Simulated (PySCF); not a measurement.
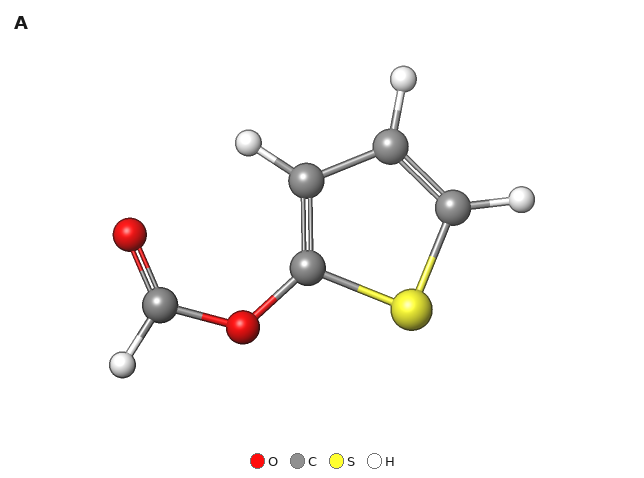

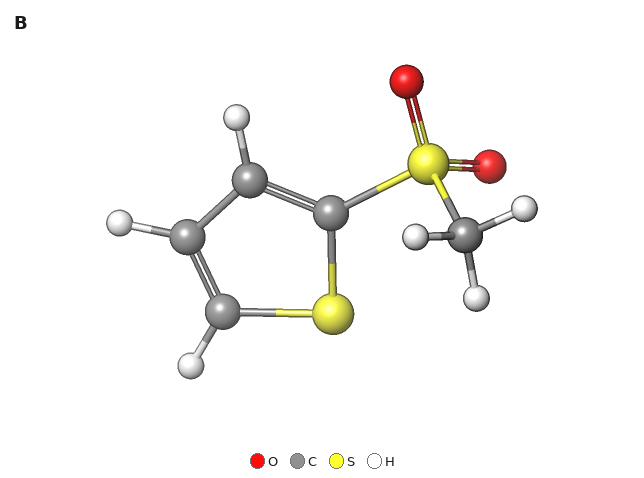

Two related species, optimised with GFN2-xTB; properties computed with PySCF 2.14.0. Both: charge 0, singlet.

Question. Identify both.

Answer. A is C5H4O2S (O=COc1cccs1), B is C5H6O2S2 (CS(=O)(=O)c1cccs1).

Compare them. With ωB97X-D/def2-SVPD: dipole moment (D), HOMO–LUMO gap (eV), HOMO energy (Kohn–Sham orbital) (eV), lowest vertical singlet excitation (eV), mean static polarisability (bohr³).

```tsv
quantity	A	B
dipole moment (D)	1.35	5.12
HOMO–LUMO gap (eV)	9.39	9.71
HOMO energy (Kohn–Sham orbital) (eV)	−8.67	−9.53
lowest vertical singlet excitation (eV)	5.37	5.57
mean static polarisability (bohr³)	80.8	99.0
```

Each is one conformer, and no frequency run is at hand to confirm it as a minimum.

Timing: of two timed runs behind this (TDDFT wB97X-D/def2-SVPD; inputs of 12 to 15 atoms), the shorter took 32 s of wall time and the longer 57 s, on one thread (processor not recorded).
